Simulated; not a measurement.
## Run report: EuO, single-point calculation

The run: single-point calculation of EuO (2 atoms in the cell). Method and program: DFT PBE+U, scalar-relativistic, plane waves, PAW, Ueff = 6 eV on Eu f, spin-polarised.

It belongs to a series of runs on one base structure; here: coarse mesh, to find the state of the open shells. Figures and captions count atoms from 1; the log counts them from 0 in places.

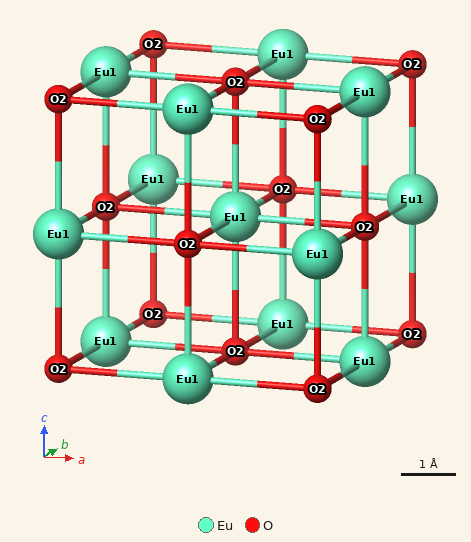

The structure (ball-and-stick view of the cell 4 times as large as that of the calculation, set on its symmetry axes, seen slightly off an axis; atoms are numbered from 1 in the order of the input). An atom can appear more than once, as a periodic image.

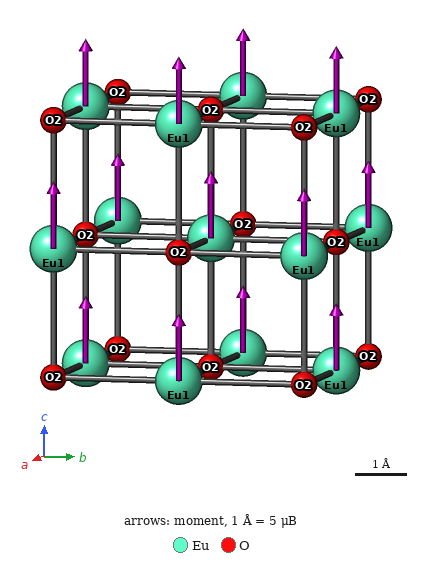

Magnetic moments of the sites as pink arrows (ball-and-stick view of the cell 4 times as large as that of the calculation, set on its symmetry axes, seen slightly off an axis; atoms are numbered from 1 in the order of the input); small moments hardly show. The run is collinear, so the axis drawn is arbitrary. Site moments: Eu1 (6.75 μB); O2 (−0.08 μB). They are counted near the atoms and needn't add up to the moment of the cell.

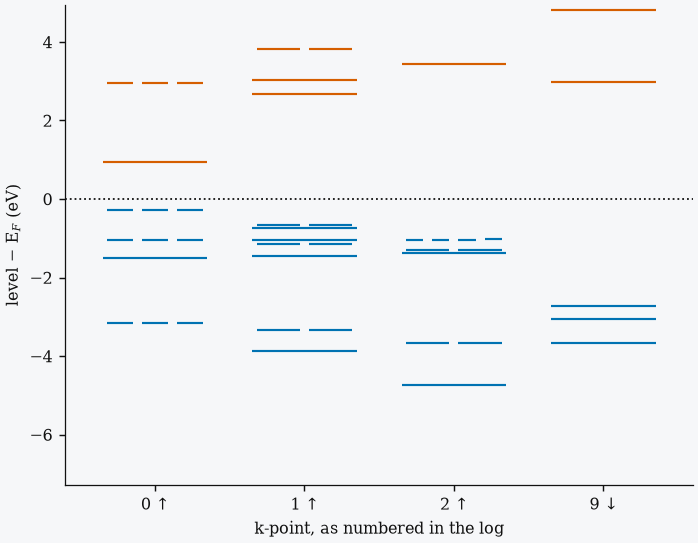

Kohn–Sham levels near the Fermi level (dotted) at the few k-points that the log prints; levels within 0.02 eV of each other stand side by side. Among these points the highest filled and lowest empty levels are 1.22 eV apart; the gap on the full mesh, 0.55 eV, has an edge at a point that isn't printed.

These pictures come from the run below.

Input file
```yaml
crystal:
  lattice:
    - [0.0, 2.5719519658, 2.5719519658]
    - [2.5719519658, 0.0, 2.5719519658]
    - [2.5719519658, 2.5719519658, 0.0]
  atoms:
    - { symbol: Eu, position: [0.5, 0.5, 0.5], spin: 7.0 }
    - { symbol: O, position: [0.0, 0.0, 0.0] }
basis:
  ecutwfc: 420
  ecutrho_ratio: 4
kpoints:
  mp_grid: { grid: [5, 5, 5] }
hamiltonian:
  xc: pbe
  hubbard: { sites: [{ species: Eu, l: f, u_eff: 6.0 }] }
scf:
  occupations: { method: gaussian, width: 0.05 }
output:
  forces: true
  stress: true
  eigenvalues: true
  populations: true
  hubbard: { sites: [{ species: Eu, l: f }] }
magnetization:
  spin_polarized: true
```

Launch command:
```bash
dft run input.yaml --threads 4 --pin off --max-ram 9216MiB --backend cpu --events-out ev --progress --plain --runs-dir out
```

The program's output
```
Eu: projections on atomic orbitals take those of the free atom [Kr 4d10] 4f7 5s2 5p6 5d0 6s2, of charge +0.00 (hamiltonian.pseudopotentials.projection_atoms); the dataset's partial waves leave at most 1.0e-3 of an orbital's norm unspanned inside its sphere
O: projections on atomic orbitals take those of the free atom [He] 2s2 2p4, of charge +0.00 (hamiltonian.pseudopotentials.projection_atoms); the dataset's partial waves leave at most 1.9e-8 of an orbital's norm unspanned inside its sphere
Engine: dft, x86_64-unknown-linux-gnu
Pseudopotentials: kind: paw
Pseudopotential: Eu, paw, valence charge 17, recommended cutoff 420 eV (normal), Eu.paw
Pseudopotential: O, paw, valence charge 6, recommended cutoff 420 eV (normal), O.paw
Functional definition: PBE
  parameter kappa = 0.804
  parameter beta = 0.06672455060314922
  exchange = pbe_x(kappa = kappa, mu = beta*pi^2/3)
  correlation = pbe_c(beta = beta)
Crystal: 2 atoms, lattice volume = 34.027 Å³
Basis set: ecut = 420 eV, 645 PW (Γ), exchange–correlation on 50×50×50 points (8 copies of the dense FFT grid, shifted against one another)
Bands: 22, of which v1, the nominal top of the filled ones, is band 12 counted from 1 (11 counted from 0)
Symmetry: 48 space group operations
Space group: Fm-3m (ITA 225), of the structure as read, at distance tolerance 3.2e-5 Å
Magnetic group: BNS 225.116 (UNI 1618), of the structure as read, at distance tolerance 3.2e-5 Å
k-points: 10 of 125
Non-local potential: Eu, projectors of the file, l = 0: 3, l = 1: 2, l = 2: 2, l = 3: 3
Non-local potential: O, projectors of the file, l = 0: 2, l = 1: 2, l = 2: 1
PAW form: soft (Blöchl's): semilocal exchange-correlation on the pseudo side does not see the compensation charge
PAW one-centre angular grid: Eu, 590 points (default); XC on 64 Gauss nodes
PAW one-centre angular grid: O, 110 points (default); XC on 64 Gauss nodes
Initial density: superposition of atomic densities (chi_scale 0.1, normalization cell)
Initial wavefunctions: pseudopotential atomic-orbital guess
Functional: x = pbe(κ = 0.804, μ = 0.2195149727645171), c = pbe(β = 0.06672455060314922)
SCF iter   1: F=—  HF=-9336.130962 eV  |F-HF|=—  |Δ(HF+E_count)|=         —  Δρ=7.83e-2 (↑7.83e-2 ↓7.20e-2)  dr2=6.34e0  dr2_m=4.42e-1  M=7.000 μB ∫|m|=7.056 μB  β_m=0.30  ethr=3.10e-3  ⟨swp⟩=5.7  Hψ=1913  notcnv=0  defer=3
preconditioner: auto → none  [insulator: Δε(μ)=0.207 eV  Ē_g=16.797 eV  σ=0.050 eV  W_gap=0.99  n_scr=14 (ndim 8)  ℏωp=29.2 eV  f_vac=0.000  D(μ)=0.03/eV (n_scr^D=0)  ε∞_Penn≈4.0]
SCF iter   2: F=—  HF=-9335.375932 eV  |F-HF|=—  |Δ(HF+E_count)|=   7.55e-1  Δρ=4.20e-2 (↑4.20e-2 ↓3.12e-2)  dr2=5.23e-1  dr2_m=2.11e-1  M=7.000 μB ∫|m|=7.148 μB  β_m=0.31  ethr=3.10e-3  ⟨swp⟩=2.5  Hψ=1043  notcnv=0
SCF iter   3: F=—  HF=-9335.789454 eV  |F-HF|=—  |Δ(HF+E_count)|=   4.14e-1  Δρ=2.33e-2 (↑2.33e-2 ↓1.90e-2)  dr2=1.51e-1  dr2_m=9.92e-2  M=7.000 μB ∫|m|=7.150 μB  β_m=0.45  ethr=2.28e-3  ⟨swp⟩=3.0  Hψ=838  notcnv=0
SCF iter   4: F=—  HF=-9336.367672 eV  |F-HF|=—  |Δ(HF+E_count)|=   5.78e-1  Δρ=1.87e-2 (↑1.87e-2 ↓4.85e-3)  dr2=1.01e-1  dr2_m=2.86e-2  M=7.000 μB ∫|m|=7.196 μB  β_m=0.42  ethr=6.57e-4  ⟨swp⟩=3.1  Hψ=917  notcnv=0
SCF iter   5: F=—  HF=-9336.513632 eV  |F-HF|=—  |Δ(HF+E_count)|=   1.46e-1  Δρ=8.41e-3 (↑8.41e-3 ↓2.70e-3)  dr2=1.25e-2  dr2_m=8.08e-3  M=7.000 μB ∫|m|=7.205 μB  β_m=0.71  ethr=4.38e-4  ⟨swp⟩=2.6  Hψ=923  notcnv=0
SCF iter   6: F=—  HF=-9336.549660 eV  |F-HF|=—  |Δ(HF+E_count)|=   3.60e-2  Δρ=2.66e-3 (↑2.66e-3 ↓5.43e-4)  dr2=3.73e-3  dr2_m=4.90e-4  M=7.000 μB ∫|m|=7.190 μB  β_m=0.82  ethr=5.43e-5  ⟨swp⟩=3.0  Hψ=1111  notcnv=0
SCF iter   7: F=—  HF=-9336.551415 eV  |F-HF|=—  |Δ(HF+E_count)|=   1.75e-3  Δρ=9.38e-4 (↑9.38e-4 ↓1.09e-4)  dr2=2.41e-4  dr2_m=7.56e-5  M=7.000 μB ∫|m|=7.189 μB  β_m=0.85  ethr=1.62e-5  ⟨swp⟩=2.0  Hψ=826  notcnv=0
SCF iter   8: F=—  HF=-9336.551730 eV  |F-HF|=—  |Δ(HF+E_count)|=   3.16e-4  Δρ=2.51e-4 (↑2.51e-4 ↓3.35e-5)  dr2=1.87e-5  dr2_m=5.37e-6  M=7.000 μB ∫|m|=7.189 μB  β_m=0.92  ethr=1.05e-6  ⟨swp⟩=2.0  Hψ=782  notcnv=0
Initial density: handed on by an earlier stage of this run
iter 1 solved again at ethr=1.28e-7 eV; its pass at ethr=4.35e-6 eV (dr2=2.95e-5 eV) is discarded
SCF iter   1: F=—  HF=-9336.551760 eV  |F-HF|=—  |Δ(HF+E_count)|=         —  Δρ=4.64e-4 (↑4.64e-4 ↓4.26e-5)  dr2=6.08e-5  dr2_m=1.76e-5  M=7.000 μB ∫|m|=7.189 μB  ethr=1.28e-7  ⟨swp⟩=2.2  Hψ=3303  notcnv=0
iteration 1: the SCF starts in the orbital order of the open f shells that the search before it chose, by its bands or by converging an SCF in each of two, with that order's moments; no other order was found more than 0.2 meV higher (one found slightly lower counts as degenerate)
preconditioner: auto → none  [insulator: Δε(μ)=0.573 eV  Ē_g=16.004 eV  σ=0.050 eV  W_gap=1.00  n_scr=14 (ndim 8)  ℏωp=29.2 eV  f_vac=0.000  D(μ)=0.00/eV (n_scr^D=0)  ε∞_Penn≈4.3]
SCF iter   2: F=—  HF=-9336.551851 eV  |F-HF|=—  |Δ(HF+E_count)|=   9.11e-5  Δρ=6.92e-4 (↑6.92e-4 ↓2.08e-4)  dr2=2.32e-4  dr2_m=2.49e-5  M=7.000 μB ∫|m|=7.190 μB  β_m=0.30  ethr=1.28e-7  ⟨swp⟩=2.1  Hψ=807  notcnv=0
SCF iter   3: F=—  HF=-9336.551766 eV  |F-HF|=—  |Δ(HF+E_count)|=   8.44e-5  Δρ=1.16e-4 (↑1.16e-4 ↓8.98e-5)  dr2=1.19e-5  dr2_m=2.48e-7  M=7.000 μB ∫|m|=7.189 μB  β_m=0.29  ethr=1.28e-7  ⟨swp⟩=2.0  Hψ=797  notcnv=0
SCF iter   4: F=—  HF=-9336.551764 eV  |F-HF|=—  |Δ(HF+E_count)|=   2.48e-6  Δρ=1.84e-5 (↑1.78e-5 ↓1.84e-5)  dr2=1.78e-7  dr2_m=4.14e-8  M=7.000 μB ∫|m|=7.189 μB  β_m=0.28  ethr=5.19e-8  ⟨swp⟩=2.0  Hψ=508  notcnv=0
SCF iter   5: F=—  HF=-9336.551764 eV  |F-HF|=—  |Δ(HF+E_count)|=   4.24e-8  Δρ=1.90e-5 (↑1.90e-5 ↓1.05e-5)  dr2=3.88e-8  dr2_m=4.61e-8  M=7.000 μB ∫|m|=7.189 μB  β_m=0.64  ethr=4.35e-10  ⟨swp⟩=5.7  Hψ=1692  notcnv=0
SCF iter   6: F=-9336.551764 eV  HF=-9336.551764 eV  |F-HF|=3.90e-9  |Δ(HF+E_count)|=   1.12e-7  Δρ=3.59e-6 (↑3.59e-6 ↓2.41e-6)  dr2=1.79e-9  dr2_m=1.60e-9  M=7.000 μB ∫|m|=7.189 μB  ethr=1.69e-10  ⟨swp⟩=5.1  Hψ=1693  notcnv=0
SCF 1 converged in 6 iterations: F = -9336.551764 eV  dr2 = 1.79e-9
  greatest PAW one-centre occupation: 1.000 electrons in one spin orbital (limit 2), on the Eu atom at site 0 (counted from 0), in its partial waves of l = 0
SCF converged after 14 iterations (8 of them in the search for the orbital order of the open f shells)
Magnetization: 7.0000 μB (15.0000 up, 8.0000 down)
Absolute magnetization: 7.1892 μB (∫|ρ↑−ρ↓|, with the PAW one-centre terms)
Spin contamination: 0.0124 ħ² per cell (⟨S²⟩ above its minimum at these occupations)
Per-site moments (μB) at R_I (Å): [(6.754817759652996, 1.0609301858925), (-0.08162410071735875, 1.0609301858925)]
Free energy (F): -9336.551764 eV
Harris-Foulkes:  -9336.551764 eV  (|F-HF|=3.90e-9)
Internal energy: -9336.551764 eV  (E = F + TS)
E sigma→0 (E₀):  -9336.551764 eV
Fermi energy:    12.956691 eV
--- Per-component energies (eV) ---
  E_band       = 53.883424
  E_kinetic    = 528.059979
  E_local      = -1967.409413  (includes V_loc(G=0)·N_el)
  E_nonlocal   = 526.858265
  E_hartree    = 773.840902
  E_xc         = -252.507894
  E_vxc        = -299.032300  (∫ρ·V_xc dr)
  E_hubbard    = 0.212797  (on-site DFT+U / exact-exchange correction)
  E_vhub       = -20.481542  (the Hubbard potential's part of the band-sum identity)
  E_paw        = -6548.815723  (= ΣΔE_a)
  E_vpaw       = -261.796137  (= ΣTr[D̂ρ^β])
  E_aug_tail   = 0.002410  (compensation charges beyond the density's cutoff)
  E_ewald      = -2396.793086
  E_smearing   = -0.000000  (= −TS)
  E_closure    = 0.000000  (closes the sum)
  Σ components = -9336.551764   (vs F -9336.551764, Δ=0.00e0)
--- Forces (eV/Å), atoms counted from 1 ---
  atom   1  Eu     0.00000000    -0.00000000     0.00000000
  atom   2  O     -0.00000000    -0.00000000     0.00000000
  max |Σ_I F_I| component: 2.05e-29 eV/Å
--- Stress (GPa, compression-positive) ---
        1.825327       0.000000       0.000000
       -0.000000       1.825327       0.000000
       -0.000000      -0.000000       1.825327
  P = ⅓ Tr σ = 1.8253 GPa (18.253 kbar)
--- Band table (eV; the first three rows and the last of 20) ---
  k-point 0 ↑: bands = ["-26.8272", "-5.3363", "-5.3363", "-5.3363", "-4.5963", "9.7962", "9.7962", "9.7962", "11.4458", "11.9120", "11.9120", "11.9120", "12.6842", "12.6842", "12.6842", "13.9063", "15.9176", "15.9176", "15.9176", "18.1537", "18.1537", "23.5289"]
  k-point 1 ↑: bands = ["-26.7941", "-6.2891", "-5.3675", "-5.3675", "-3.7437", "9.0895", "9.6124", "9.6124", "11.5022", "11.7999", "11.7999", "11.9154", "12.2171", "12.2967", "12.2967", "15.6222", "15.9979", "16.7659", "16.7659", "19.2575", "19.2575", "25.5273"]
  k-point 2 ↑: bands = ["-26.7399", "-7.0928", "-5.4183", "-5.4183", "-3.1130", "8.2262", "9.2933", "9.2933", "11.5880", "11.6532", "11.6532", "11.9207", "11.9234", "11.9234", "11.9362", "16.3973", "18.3410", "18.3410", "18.4609", "21.3575", "21.3575", "25.5506"]
  k-point 9 ↓: bands = ["-23.5700", "-5.4409", "-3.5975", "-3.5353", "-2.4995", "9.2985", "9.8986", "10.2336", "15.9251", "17.7790", "19.6279", "21.2585", "21.9648", "22.0452", "22.5040", "22.5533", "22.6290", "22.6408", "22.6933", "22.7346", "24.4054", "25.5739"]
Occupation matrices written to [file]
--- Löwdin populations: 2 sites ---
  site symbol       q [e]    m [muB]
     0     Eu     16.4072     7.0950
     1      O      6.5617    -0.0985
  spilling = 0.001353 (of n_electrons = 23.000000)
--- Occupation matrices: 1 shell (run DFT+U table (all-electron-ortho-atomic); ε = 1.81e-3) ---
  Eu0 f_4F: site group Oh (m-3m)
  Eu0 f_4F up     Tr n = 6.9488  λ = 0.989 0.991 0.991 0.991 0.996 0.996 0.996  [xyz 1.00 (A2u 1.00) A2u(1.00) | 3× z3 0.33 (T1u 1.00) T1u(1.00) | 3× z(x2-y2) 0.33 (T2u 1.00) T2u(1.00)]
  Eu0 f_4F dn     Tr n = 0.0202  λ = 0.000 0.002 0.002 0.002 0.005 0.005 0.005  [4× z(x2-y2) 0.25 (T2u 0.75) T2u(0.75) | 3× z3 0.33 (T1u 1.00) T1u(1.00)]
  Tr n, λ and their labels are of the run-group-symmetrised matrices; stabiliser: 48 of 96 elements of G0×{1,Θ} (closed), max defect 3.9e-15 at τ = 3.8e-4
```

File populations.tsv
```
# site	symbol	l	j	q_up	q_dn
# orbitals = lowdin
# n_electrons = 23.000000
# spilling = 0.001353
# projection_atom_Eu: [Kr 4d10] 4f7 5s2 5p6 5d0 6s2
# projection_atom_O: [He] 2s2 2p4
0	Eu	0_5S	-	0.938943	0.939974
0	Eu	0_6S	-	0.159059	0.143394
0	Eu	1_5P	-	2.968960	2.954497
0	Eu	2_5D	-	0.727796	0.590525
0	Eu	3_4F	-	6.956320	0.027731
1	O	0_2S	-	0.837169	0.841260
1	O	1_2P	-	2.394448	2.488810
```

Results in brief

| quantity | value |
| --- | --- |
| outcome | converged |
| space group (tolerance 0.01 Å) | Fm-3m (225) |
| electrons treated | 23 |
| free energy | −9336.5518 eV |
| Fermi energy | 12.957 eV |
| gap on the k-point mesh | 0.55 eV |
| net moment of the cell | 7.00 μB |
| integrated absolute moment | 7.19 μB |
| pressure | 1.83 GPa |
| largest force (length of the vector) | under 0.001 eV/Å |
| hardware | 4 threads of Intel Xeon @ 2.50GHz (Skylake/Cascade Lake), 16 GiB of memory available, shared host |
| wall time | 2.5 s (CPU time 6.9 s) |
| peak memory | 0.41 GiB |

Warnings of the run: the state was not tested for a lower one. DFT+U on an f shell has many self-consistent states, and spin–orbit coupling is left out here.
